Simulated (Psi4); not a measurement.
# CH$_{5}$N: interaction calculation

CH$_{5}$N, SMILES C=N.[H][H], computed with HF/6-31+G*, RHF (Psi4 1.11).

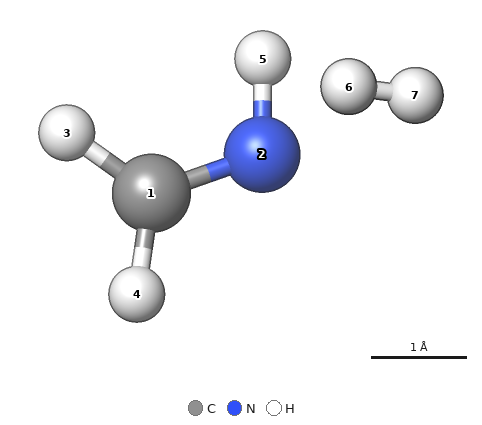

Fig. 1: The input geometry (ball-and-stick view, seen at a tilt; atoms are numbered from 1 in the order of the input).

Key numbers:

- outcome: converged
- basis functions: 48
- hardware: 1 thread of AMD EPYC (Zen 3), 192 GiB of memory available, shared host
- wall time: 6.3 s
- peak memory: 0.2 GiB

Input file (input.dat):
```
memory 1600 MB

molecule dimer {
  0 1
  C     -0.037200    -0.386520     0.038000
  N      0.623200     0.654280    -0.225900
  H     -1.090200    -0.400620     0.342700
  H      0.457500    -1.356920    -0.036200
  H      0.046700     1.489780    -0.118600
  --
  0 1
  H      1.431620     1.460540     1.707210
  H      1.989730     1.829050     1.376380
  symmetry c1
  no_reorient
  no_com
}

set basis 6-31+G*

energy_value, wavefunction = energy("scf", bsse_type='cp', return_wfn=True)
print_variables()
```

Launch command:
```bash
psi4 -i input.dat -o output.dat -n 1
```

Log:
```
Psi4 1.11 release

  //>>>>>>>>>>>>>>>>>>>>>>>>>>>>>>>>>>>//
  //   ManyBody Setup: N-Body Levels 2 //
  //<<<<<<<<<<<<<<<<<<<<<<<<<<<<<<<<<<<//

    Model chemistry "(auto)" (§A):          3
        Number of 1-body computations:      2 (nocp: 0, cp: 2, vmfc_compute: 0)
        Number of 2-body computations:      1 (nocp: 0, cp: 1, vmfc_compute: 0)

    -----------------------------------------------------------------------
                               Psi4 1.11 release

    h
    h
    h

    -----------------------------------------------------------------------

    Memory:     1.5 GiB
    Threads:    1
                ecpint, einsums, f̶o̶r̶t̶e̶, gauxc, gcp, g̶d̶m̶a̶, geometric, g̶p̶u̶_̶d̶f̶c̶c̶,
                i̶n̶t̶e̶g̶r̶a̶t̶o̶r̶x̶x̶, i̶p̶i̶, libefp, m̶d̶i̶, m̶p̶2̶d̶, m̶r̶c̶c̶, ooo,
                o̶p̶e̶n̶f̶e̶r̶m̶i̶o̶n̶p̶s̶i̶4̶, pcmsolver, p̶s̶i̶4̶f̶o̶c̶k̶c̶i̶, p̶s̶i̶x̶a̶s̶,
                p̶y̶e̶i̶n̶s̶u̶m̶s̶, r̶e̶s̶p̶, s̶i̶m̶i̶n̶t̶, s̶n̶s̶m̶p̶2̶,
                v̶2̶r̶d̶m̶_̶c̶a̶s̶s̶c̶f̶

   => Loading Basis Set <=

    Name: 6-31+G*
    Role: ORBITAL
    Keyword: BASIS

         ---------------------------------------------------------
                                   SCF
                              RHF Reference
                        1 Threads,   1525 MiB Core
         ---------------------------------------------------------

  ==> Geometry <==

    Molecular point group: c1
    Full point group: C1

    Geometry (in Bohr), charge = 0, multiplicity = 1:

       Center              X                  Y                   Z               Mass
    ------------   -----------------  -----------------  -----------------  -----------------
      Gh(C)          -0.070297811867    -0.730416942012     0.071809592767    12.000000000000
      Gh(N)           1.177677321385     1.236410009365    -0.426889131741    14.003074004430
      Gh(H)          -2.060179421974    -0.757062080381     0.647609143194     1.007825032230
      Gh(H)           0.864549702397    -2.564207174156    -0.068408085742     1.007825032230
      Gh(H)           0.088250210059     2.815276187185    -0.224121518479     1.007825032230
         H            2.705369715728     2.760020595276     3.226159338643     1.007825032230
         H            3.760044763607     3.456403569769     2.600981244558     1.007825032230

  Running in c1 symmetry.

  Rotational constants: A =      1.97462  B =      0.54482  C =      0.51215 [cm^-1]
  Rotational constants: A =  59197.64498  B =  16333.32312  C =  15353.97775 [MHz]
  Nuclear repulsion =    0.709213374077949

  Charge       = 0
  Multiplicity = 1
  Electrons    = 2
  Nalpha       = 1
  Nbeta        = 1

  ==> Algorithm <==

  SCF Algorithm Type is DF.
  DIIS enabled.
  MOM disabled.
  Fractional occupation disabled.
  Guess Type is SAD.
  Energy threshold   = 1.00e-06
  Density threshold  = 1.00e-06
  Integral threshold = 1.00e-12

  ==> Primary Basis <==

  Basis Set: 6-31+G*
    Blend: 6-31+G*
    Number of shells: 26
    Number of basis functions: 48
    Number of Cartesian functions: 48
    Spherical Harmonics?: false
    Max angular momentum: 2

   => Loading Basis Set <=

    Name: (6-31+G* AUX)
    Role: JKFIT
    Keyword: DF_BASIS_SCF

  ==> Integral Setup <==

  DFHelper Memory: AOs need 0.007 GiB; user supplied 1.118 GiB.
  SCF_SUBTYPE=INCORE selected. In-core MEM_DF algorithm will be used.
  Using in-core AOs.

  ==> MemDFJK: Density-Fitted J/K Matrices <==

    J tasked:                   Yes
    K tasked:                   Yes
    wK tasked:                   No
    Memory [MiB]:              1144
    Algorithm:                 Core
    Schwarz Cutoff:           1E-12
    Mask sparsity (%):       0.0000
    Fitting Condition:        1E-10

   => Auxiliary Basis Set <=

  Basis Set: (6-31+G* AUX)
    Blend: HEAVY-AUG-CC-PVDZ-JKFIT
    Number of shells: 101
    Number of basis functions: 327
    Number of Cartesian functions: 327
    Spherical Harmonics?: false
    Max angular momentum: 3

  Minimum eigenvalue in the overlap matrix is 3.0875779483E-03.
  Reciprocal condition number of the overlap matrix is 4.2424322511E-04.
    Using symmetric orthogonalization.

  ==> Pre-Iterations <==

  SCF Guess: Superposition of Atomic Densities via on-the-fly atomic UHF (no occupation information).

   -------------------------
    Irrep   Nso     Nmo
   -------------------------
     A         48      48
   -------------------------
    Total      48      48
   -------------------------

  ==> Iterations <==

                           Total Energy        Delta E     RMS |[F,P]|

   @DF-RHF iter SAD:    -0.85239214264983   -8.52392e-01   0.00000e+00
   @DF-RHF iter   1:    -1.12496443153958   -2.72572e-01   9.54237e-04 DIIS/ADIIS
   @DF-RHF iter   2:    -1.12672151278527   -1.75708e-03   1.41138e-04 DIIS/ADIIS
   @DF-RHF iter   3:    -1.12676595688662   -4.44441e-05   7.52487e-06 DIIS
   @DF-RHF iter   4:    -1.12676617739398   -2.20507e-07   3.08792e-07 DIIS
  Energy and wave function converged.

  ==> Post-Iterations <==

    Orbital Energies [Eh]
    ---------------------

    Doubly Occupied:

       1A     -0.594395

    Virtual:

       2A      0.053991     3A      0.093873     4A      0.097346
       5A      0.112137     6A      0.173635     7A      0.185057
       8A      0.197274     9A      0.240737    10A      0.284155
      11A      0.395661    12A      0.416823    13A      0.498009
      14A      0.535290    15A      0.548409    16A      0.606030
      17A      0.678090    18A      0.715539    19A      0.754379
      20A      0.880385    21A      0.917503    22A      0.975882
      23A      1.446518    24A      1.800213    25A      2.117810
      26A      2.205437    27A      2.259327    28A      2.421050
      29A      2.559626    30A      2.631750    31A      2.738208
      32A      2.769370    33A      2.969122    34A      3.010479
      35A      3.064947    36A      3.329757    37A      3.527945
      38A      3.712864    39A      3.715874    40A      3.925298
      41A      3.947679    42A      4.208128    43A      4.238344
      44A      4.375383    45A      4.472807    46A      6.269890
      47A     23.801841    48A     30.300542

    Final Occupation by Irrep:
              A
    DOCC [     1 ]
    NA   [     1 ]
    NB   [     1 ]

  @DF-RHF Final Energy:    -1.12676617739398

   => Energetics <=

    Nuclear Repulsion Energy =              0.7092133740779492
    One-Electron Energy =                  -2.4831745633162932
    Two-Electron Energy =                   0.6471950118443679
    Total Energy =                         -1.1267661773939761

Computation Completed

Properties will be evaluated at   0.000000,   0.000000,   0.000000 [a0]

Properties computed using the SCF density matrix

 Multipole Moments:

 ------------------------------------------------------------------------------------
     Multipole            Electronic (a.u.)      Nuclear  (a.u.)        Total (a.u.)
 ------------------------------------------------------------------------------------

 L = 1.  Multiply by 2.5417464519 to convert [e a0] to [Debye]
 Dipole X            :         -6.4650656            6.4654145            0.0003489
 Dipole Y            :         -6.2154518            6.2164242            0.0009724
 Dipole Z            :         -5.8274189            5.8271406           -0.0002783
 Magnitude           :                                                    0.0010700

 ------------------------------------------------------------------------------------

	total time  =          1 seconds =       0.02 minutes

    Psi4 run time: 0:00:00.97

    -----------------------------------------------------------------------
                               Psi4 1.11 release

    h
    h
    h

    -----------------------------------------------------------------------

    Memory:     1.5 GiB
    Threads:    1
                ecpint, einsums, f̶o̶r̶t̶e̶, gauxc, gcp, g̶d̶m̶a̶, geometric, g̶p̶u̶_̶d̶f̶c̶c̶,
                i̶n̶t̶e̶g̶r̶a̶t̶o̶r̶x̶x̶, i̶p̶i̶, libefp, m̶d̶i̶, m̶p̶2̶d̶, m̶r̶c̶c̶, ooo,
                o̶p̶e̶n̶f̶e̶r̶m̶i̶o̶n̶p̶s̶i̶4̶, pcmsolver, p̶s̶i̶4̶f̶o̶c̶k̶c̶i̶, p̶s̶i̶x̶a̶s̶,
                p̶y̶e̶i̶n̶s̶u̶m̶s̶, r̶e̶s̶p̶, s̶i̶m̶i̶n̶t̶, s̶n̶s̶m̶p̶2̶,
                v̶2̶r̶d̶m̶_̶c̶a̶s̶s̶c̶f̶

  ==> Geometry <==

    Molecular point group: c1
    Full point group: C1

    Geometry (in Bohr), charge = 0, multiplicity = 1:

       Center              X                  Y                   Z               Mass
    ------------   -----------------  -----------------  -----------------  -----------------
         C           -0.070297811867    -0.730416942012     0.071809592767    12.000000000000
         N            1.177677321385     1.236410009365    -0.426889131741    14.003074004430
         H           -2.060179421974    -0.757062080381     0.647609143194     1.007825032230
         H            0.864549702397    -2.564207174156    -0.068408085742     1.007825032230
         H            0.088250210059     2.815276187185    -0.224121518479     1.007825032230
      Gh(H)           2.705369715728     2.760020595276     3.226159338643     1.007825032230
      Gh(H)           3.760044763607     3.456403569769     2.600981244558     1.007825032230

  Running in c1 symmetry.

  Rotational constants: A =      1.97462  B =      0.54482  C =      0.51215 [cm^-1]
  Rotational constants: A =  59197.64498  B =  16333.32312  C =  15353.97775 [MHz]
  Nuclear repulsion =   33.051917185351797

  Charge       = 0
  Multiplicity = 1
  Electrons    = 16
  Nalpha       = 8
  Nbeta        = 8

  ==> Iterations <==

                           Total Energy        Delta E     RMS |[F,P]|

   @DF-RHF iter SAD:   -93.29822018488412   -9.32982e+01   0.00000e+00
   @DF-RHF iter   1:   -93.96038374574566   -6.62164e-01   7.76975e-03 DIIS/ADIIS
   @DF-RHF iter   2:   -94.00886158571632   -4.84778e-02   4.86570e-03 DIIS/ADIIS
   @DF-RHF iter   3:   -94.03131207136084   -2.24505e-02   6.89419e-04 DIIS/ADIIS
   @DF-RHF iter   4:   -94.03203262179916   -7.20550e-04   2.39891e-04 DIIS/ADIIS
   @DF-RHF iter   5:   -94.03211690449153   -8.42827e-05   5.74436e-05 DIIS
   @DF-RHF iter   6:   -94.03212800470449   -1.11002e-05   2.38025e-05 DIIS
   @DF-RHF iter   7:   -94.03212984715674   -1.84245e-06   5.88953e-06 DIIS
   @DF-RHF iter   8:   -94.03212996687469   -1.19718e-07   7.95887e-07 DIIS
  Energy and wave function converged.

  ==> Post-Iterations <==

    Final Occupation by Irrep:
              A
    DOCC [     8 ]
    NA   [     8 ]
    NB   [     8 ]

  @DF-RHF Final Energy:   -94.03212996687469

   => Energetics <=

    Nuclear Repulsion Energy =             33.0519171853517975
    One-Electron Energy =                -191.9315862181234138
    Two-Electron Energy =                  64.8475390658969388
    Total Energy =                        -94.0321299668746917

Computation Completed

Properties will be evaluated at   0.000000,   0.000000,   0.000000 [a0]

Properties computed using the SCF density matrix

 Multipole Moments:

 ------------------------------------------------------------------------------------
     Multipole            Electronic (a.u.)      Nuclear  (a.u.)        Total (a.u.)
 ------------------------------------------------------------------------------------

 L = 1.  Multiply by 2.5417464519 to convert [e a0] to [Debye]
 Dipole X            :         -7.6079070            6.7145749           -0.8933321
 Dipole Y            :         -3.9838816            3.7663753           -0.2175062
 Dipole Z            :          2.4760149           -2.2022868            0.2737281
 Magnitude           :                                                    0.9593114

 ------------------------------------------------------------------------------------

	total time  =          0 seconds =       0.00 minutes

    Psi4 run time: 0:00:00.65

    -----------------------------------------------------------------------
                               Psi4 1.11 release

    h
    h
    h

    -----------------------------------------------------------------------

    Memory:     1.5 GiB
    Threads:    1
                ecpint, einsums, f̶o̶r̶t̶e̶, gauxc, gcp, g̶d̶m̶a̶, geometric, g̶p̶u̶_̶d̶f̶c̶c̶,
                i̶n̶t̶e̶g̶r̶a̶t̶o̶r̶x̶x̶, i̶p̶i̶, libefp, m̶d̶i̶, m̶p̶2̶d̶, m̶r̶c̶c̶, ooo,
                o̶p̶e̶n̶f̶e̶r̶m̶i̶o̶n̶p̶s̶i̶4̶, pcmsolver, p̶s̶i̶4̶f̶o̶c̶k̶c̶i̶, p̶s̶i̶x̶a̶s̶,
                p̶y̶e̶i̶n̶s̶u̶m̶s̶, r̶e̶s̶p̶, s̶i̶m̶i̶n̶t̶, s̶n̶s̶m̶p̶2̶,
                v̶2̶r̶d̶m̶_̶c̶a̶s̶s̶c̶f̶

  ==> Geometry <==

    Molecular point group: c1
    Full point group: C1

    Geometry (in Bohr), charge = 0, multiplicity = 1:

       Center              X                  Y                   Z               Mass
    ------------   -----------------  -----------------  -----------------  -----------------
         C           -0.070297811867    -0.730416942012     0.071809592767    12.000000000000
         N            1.177677321385     1.236410009365    -0.426889131741    14.003074004430
         H           -2.060179421974    -0.757062080381     0.647609143194     1.007825032230
         H            0.864549702397    -2.564207174156    -0.068408085742     1.007825032230
         H            0.088250210059     2.815276187185    -0.224121518479     1.007825032230
         H            2.705369715728     2.760020595276     3.226159338643     1.007825032230
         H            3.760044763607     3.456403569769     2.600981244558     1.007825032230

  Running in c1 symmetry.

  Rotational constants: A =      1.97462  B =      0.54482  C =      0.51215 [cm^-1]
  Rotational constants: A =  59197.64498  B =  16333.32312  C =  15353.97775 [MHz]
  Nuclear repulsion =   40.037423027898733

  Charge       = 0
  Multiplicity = 1
  Electrons    = 18
  Nalpha       = 9
  Nbeta        = 9

  ==> Iterations <==

                           Total Energy        Delta E     RMS |[F,P]|

   @DF-RHF iter SAD:   -94.21328802808601   -9.42133e+01   0.00000e+00
   @DF-RHF iter   1:   -95.07295260480981   -8.59665e-01   7.82878e-03 DIIS/ADIIS
   @DF-RHF iter   2:   -95.12538885436361   -5.24362e-02   4.78375e-03 DIIS/ADIIS
   @DF-RHF iter   3:   -95.14714406126534   -2.17552e-02   7.35031e-04 DIIS/ADIIS
   @DF-RHF iter   4:   -95.14793898071379   -7.94919e-04   2.47076e-04 DIIS/ADIIS
   @DF-RHF iter   5:   -95.14802570326981   -8.67226e-05   5.63317e-05 DIIS
   @DF-RHF iter   6:   -95.14803653525385   -1.08320e-05   2.35669e-05 DIIS
   @DF-RHF iter   7:   -95.14803833657079   -1.80132e-06   6.18704e-06 DIIS
   @DF-RHF iter   8:   -95.14803846961905   -1.33048e-07   9.13972e-07 DIIS
  Energy and wave function converged.

  ==> Post-Iterations <==

    Orbital Energies [Eh]
    ---------------------

    Doubly Occupied:

       1A    -15.575241     2A    -11.286368     3A     -1.219025
       4A     -0.846756     5A     -0.689924     6A     -0.615629
       7A     -0.575312     8A     -0.446021     9A     -0.428729

    Virtual:

      10A      0.079306    11A      0.090878    12A      0.098705
      13A      0.110895    14A      0.180552    15A      0.204842
      16A      0.216422    17A      0.274543    18A      0.310643
      19A      0.319638    20A      0.354324    21A      0.371023
      22A      0.466395    23A      0.531427    24A      0.888877
      25A      0.901604    26A      0.930570    27A      0.947881
      28A      1.099866    29A      1.142264    30A      1.197332
      31A      1.216747    32A      1.236196    33A      1.338077
      34A      1.393296    35A      1.464133    36A      1.579351
      37A      1.762929    38A      1.790302    39A      2.119386
      40A      2.162424    41A      2.252862    42A      2.609212
      43A      2.714621    44A      2.806360    45A      2.976096
      46A      3.168156    47A      4.336317    48A      4.610861

    Final Occupation by Irrep:
              A
    DOCC [     9 ]
    NA   [     9 ]
    NB   [     9 ]

  @DF-RHF Final Energy:   -95.14803846961905

   => Energetics <=

    Nuclear Repulsion Energy =             40.0374230278987326
    One-Electron Energy =                -207.0049247263459051
    Two-Electron Energy =                  71.8194632288281127
    Total Energy =                        -95.1480384696190526

Computation Completed

Properties will be evaluated at   0.000000,   0.000000,   0.000000 [a0]

Properties computed using the SCF density matrix

 Multipole Moments:

 ------------------------------------------------------------------------------------
     Multipole            Electronic (a.u.)      Nuclear  (a.u.)        Total (a.u.)
 ------------------------------------------------------------------------------------

 L = 1.  Multiply by 2.5417464519 to convert [e a0] to [Debye]
 Dipole X            :        -14.0374274           13.1799893           -0.8574380
 Dipole Y            :        -10.1803002            9.9827995           -0.1975007
 Dipole Z            :         -3.3674507            3.6248538            0.2574030
 Magnitude           :                                                    0.9167676

 ------------------------------------------------------------------------------------

	total time  =          1 seconds =       0.02 minutes

    Psi4 run time: 0:00:00.54

  //>>>>>>>>>>>>>>>>>>>>>>>>>>>>>>>>>>>//
  //          ManyBody Results         //
  //<<<<<<<<<<<<<<<<<<<<<<<<<<<<<<<<<<<//

   ==> N-Body: Counterpoise Corrected (CP) energies <==

              MC n-Body  Total Energy            Interaction Energy                          N-body Contribution to Interaction Energy
                         [Eh]                    [Eh]                  [kcal/mol]            [Eh]                  [kcal/mol]
              §A  1        N/A                   0.000000000000        0.000000000000        0.000000000000        0.000000000000
     FULL/RTN §A  2        N/A                   0.010857674650        6.813293705827        0.010857674650        6.813293705827

   MC Legend: §A: "(auto)"

  Variable Map:
  ----------------------------------------------------------------------------
  "CALCINFO NATOM"                                 =>       7.000000000000
  "CALCINFO NFR"                                   =>       2.000000000000
  "CALCINFO NMC"                                   =>       1.000000000000
  "CP-CORRECTED 2-BODY CONTRIBUTION TO ENERGY"     =>       0.010857674650
  "CP-CORRECTED INTERACTION ENERGY"                =>       0.010857674650
  "CP-CORRECTED INTERACTION ENERGY THROUGH 1-BODY" =>       0.000000000000
  "CP-CORRECTED INTERACTION ENERGY THROUGH 2-BODY" =>       0.010857674650
  "CURRENT ENERGY"                                 =>       0.010857674650
  "N-BODY (1)@(1, 2) TOTAL ENERGY"                 =>     -94.032129966875
  "N-BODY (1, 2)@(1, 2) TOTAL ENERGY"              =>     -95.148038469619
  "N-BODY (2)@(1, 2) TOTAL ENERGY"                 =>      -1.126766177394
  "NBODY NUMBER"                                   =>       3.000000000000
  "NUCLEAR REPULSION ENERGY"                       =>      40.037423027898

  Array Variable Map:
  ----------------------------------------------------------------------------

    Psi4 run time: 0:00:04.41

[set-up sections that repeat, and orbital energies of the middle runs, are left out above]
```
